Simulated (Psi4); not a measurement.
# GaSiH4F (SMILES [F][GaH][SiH3]): PBE0/def2-SVP

Aim: the vertical ionisation energy of GaSiH4F at PBE0/def2-SVP, from 2 runs. 

Program for the calculation: Psi4 1.11.

## (1) Starting point

GaSiH4F: 7 atoms, total charge 0, spin state singlet. As SMILES, `[F][GaH][SiH3]`. The coordinates come from a PBE0-D4/def2-TZVP relaxation.

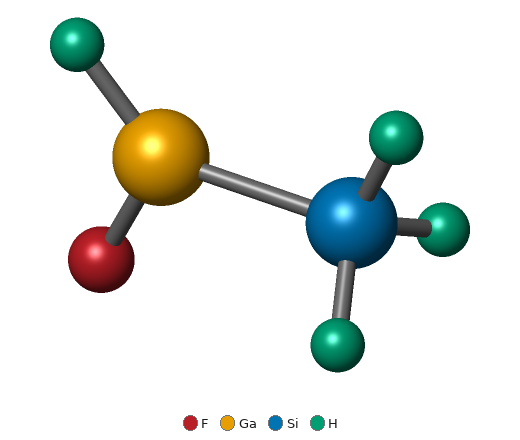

Viewed from a chosen angle; fluorine red, gallium amber, silicon blue, hydrogen teal.

## (2) The energy at PBE0/def2-SVP

Input file input.in:

```
memory 1600 MB

molecule system {
  F      0.231600    -2.152100     1.342200
  Ga     0.019100    -0.400000     1.279300
  Si    -0.029700     0.450800    -0.970800
  H     -0.096900     0.235400     2.704700
  H     -1.196100    -0.125700    -1.691600
  H     -0.144400     1.933400    -0.983000
  H      1.216400     0.058100    -1.680800
  units angstrom
  symmetry c1
  no_reorient
  no_com
}

set basis def2-SVP
set puream true
set e_convergence 1e-09
set d_convergence 1e-08
set scf_type pk
set dft_radial_points 99
set dft_spherical_points 590

result, w = energy("pbe0", return_wfn=True)
oeprop(w, "QUADRUPOLE", "MULLIKEN_CHARGES", "DIPOLE", title="PBE0")
print_variables()
```

On the command line:

```sh
$ psi4 -n 1 input.in input.out
```

input.out:

```text
[...]
  Running in c1 symmetry.
[...]
  Nuclear repulsion =  246.997178545031232
[...]
  Multiplicity = 1
[...]
  Nalpha       = 29
  Nbeta        = 29
[...]
    Number of basis functions: 84
[...]
   @RKS iter   1: -2314.06688227029281   -2.11096e+00   2.93557e-02 DIIS/ADIIS
[...]
   @RKS iter  12: -2315.72902490458546   -3.63798e-12   6.55259e-09 DIIS
[...]
    Orbital Energies [Eh]
    ---------------------
    Doubly Occupied:
       1A   -372.887689     2A    -66.245174     3A    -46.055205
       4A    -40.782911     5A    -40.778808     6A    -40.778573
       7A    -24.712440     8A     -5.582438     9A     -5.341111
      10A     -3.857866    11A     -3.847995    12A     -3.846001
      13A     -3.678024    14A     -3.677731    15A     -3.677699
      16A     -1.122743    17A     -0.881310    18A     -0.879941
      19A     -0.877348    20A     -0.872850    21A     -0.868528
      22A     -0.567220    23A     -0.471910    24A     -0.394957
      25A     -0.386935    26A     -0.375784    27A     -0.371704
      28A     -0.366767    29A     -0.294099
[...]
  @RKS Final Energy: -2315.72902490458546
   => Energetics <=
    Nuclear Repulsion Energy =            246.9971785450312325
    One-Electron Energy =               -3719.4750282032432551
    Two-Electron Energy =                1237.9037719247965015
    DFT Exchange-Correlation Energy =     -81.1549471711694252
    Empirical Dispersion Energy =           0.0000000000000000
    VV10 Nonlocal Energy =                  0.0000000000000000
    Total Energy =                      -2315.7290249045854580
[...]
 Multipole Moments:
 ------------------------------------------------------------------------------------
     Multipole            Electronic (a.u.)      Nuclear  (a.u.)        Total (a.u.)
 ------------------------------------------------------------------------------------
 L = 1.  Multiply by 2.5417464519 to convert [e a0] to [Debye]
 Dipole X            :         -3.9512348            3.8544744           -0.0967605
 Dipole Y            :         44.9693357          -44.1373882            0.8319475
 Dipole Z            :        -69.1052825           68.9678226           -0.1374599
 Magnitude           :                                                    0.8487605
 L = 2.  Multiply by 1.3450342976 to convert [e a0^2] to [Debye ang]
 Quadrupole XX       :        -37.6730433           12.3092125          -25.3638309
 Quadrupole XY       :         18.6730761          -17.8235077            0.8495684
[...]
  Mulliken Charges: (a.u.)
   Center  Symbol    Alpha    Beta     Spin     Total
       1     F     4.70612  4.70612  0.00000 -0.41224
       2    GA    15.20985 15.20985  0.00000  0.58030
       3    SI     6.96519  6.96519  0.00000  0.06961
       4     H     0.55249  0.55249  0.00000 -0.10498
       5     H     0.52070  0.52070  0.00000 -0.04140
       6     H     0.52547  0.52547  0.00000 -0.05094
       7     H     0.52018  0.52018  0.00000 -0.04036
   Total alpha = 29.00000, Total beta = 29.00000, Total charge = -0.00000
  Variable Map:
[...]
```

Run time: 9.3 s. Hardware: 1 thread of Intel Xeon 6975P-C (Granite Rapids), shared host; peak memory 1 GiB.

## (3) The doublet cation

Input file run.py:

```python
import psi4

psi4.set_memory(1600000000)
psi4.set_num_threads(1)
psi4.set_output_file('run.log', False)

m = psi4.geometry("""
1 2
F      0.231600    -2.152100     1.342200
Ga     0.019100    -0.400000     1.279300
Si    -0.029700     0.450800    -0.970800
H     -0.096900     0.235400     2.704700
H     -1.196100    -0.125700    -1.691600
H     -0.144400     1.933400    -0.983000
H      1.216400     0.058100    -1.680800
symmetry c1
no_reorient
no_com
""")

options = {'basis': 'def2-SVP', 'reference': 'uks', 'puream': True, 'e_convergence': 1e-09, 'd_convergence': 1e-08, 'scf_type': 'pk', 'dft_radial_points': 99, 'dft_spherical_points': 590, 'maxiter': 100}
psi4.set_options(options)

E, wfn = psi4.energy('pbe0', return_wfn=True)
psi4.oeprop(wfn, 'MAYER_INDICES', 'DIPOLE', 'WIBERG_LOWDIN_INDICES')
print('E =', round(E, 9))
```

On the command line:

```sh
$ python run.py
```

run.log:

```text
[...]
  Running in c1 symmetry.
[...]
  Nuclear repulsion =  246.997178545031232
[...]
  Multiplicity = 2
[...]
  Nalpha       = 29
  Nbeta        = 28
[...]
    Number of basis functions: 84
[...]
   @UKS iter   1: -2313.76121746927674   -1.80529e+00   2.91192e-02 DIIS/ADIIS
[...]
   @UKS iter  16: -2315.35545468101645   -1.18234e-11   9.39185e-09 DIIS
[...]
   @S^2 Observed:                7.596378100E-01
[...]
    Orbital Energies [Eh]
    ---------------------
    Alpha Occupied:
       1A   -373.151770     2A    -66.489207     3A    -46.318626
       4A    -41.045530     5A    -41.043503     6A    -41.041942
       7A    -24.953423     8A     -5.846038     9A     -5.585595
      10A     -4.118626    11A     -4.114407    12A     -4.109627
      13A     -3.927940    14A     -3.919665    15A     -3.919580
      16A     -1.358139    17A     -1.145292    18A     -1.142342
      19A     -1.139075    20A     -1.138799    21A     -1.130626
      22A     -0.807032    23A     -0.712569    24A     -0.639231
      25A     -0.614773    26A     -0.612115    27A     -0.587402
      28A     -0.583858    29A     -0.560534
    Alpha Virtual:
[...]
  @UKS Final Energy: -2315.35545468101645
   => Energetics <=
    Nuclear Repulsion Energy =            246.9971785450312325
    One-Electron Energy =               -3705.0737345041479784
    Two-Electron Energy =                1223.6251619728654987
    DFT Exchange-Correlation Energy =     -80.9040606947651781
    Empirical Dispersion Energy =           0.0000000000000000
    VV10 Nonlocal Energy =                  0.0000000000000000
    Total Energy =                      -2315.3554546810164538
[...]
 Multipole Moments:
 ------------------------------------------------------------------------------------
     Multipole            Electronic (a.u.)      Nuclear  (a.u.)        Total (a.u.)
 ------------------------------------------------------------------------------------
 L = 1.  Multiply by 2.5417464519 to convert [e a0] to [Debye]
 Dipole X            :         -3.9668069            3.8544744           -0.1123325
 Dipole Y            :         44.9515651          -44.1373882            0.8141768
 Dipole Z            :        -68.3308072           68.9678226            0.6370154
 Magnitude           :                                                    1.0398515
[...]
```

On the terminal:

```text
E = -2315.355454681
```

Wall time 17 s (1 thread of Intel Xeon 6975P-C (Granite Rapids), shared host); peak memory 1 GiB.

## (4) Summary of results

At PBE0/def2-SVP:

| quantity | value |
| --- | --- |
| singlet GaSiH4F: total energy | -2315.72902 Eh |
| singlet GaSiH4F: dipole moment | 2.16 D |
| singlet GaSiH4F: HOMO energy | -8.00 eV |
| singlet GaSiH4F: LUMO energy | -1.88 eV |
| singlet GaSiH4F: HOMO–LUMO gap | 6.13 eV |
| doublet cation: total energy | -2315.35545 Eh |
| doublet cation: HOMO energy (highest over α and β) | -15.25 eV |
| doublet cation: LUMO energy (lowest over α and β) | -12.30 eV |
| doublet cation: ⟨S²⟩ | 0.760 |
| vertical ionisation energy (to the doublet cation) | 10.165 eV |

In words: The vertical ionisation energy comes to 10.17 eV (981 kJ/mol). −ε(HOMO) before ionisation, 8.00 eV, is 2.16 eV below this ionisation energy.
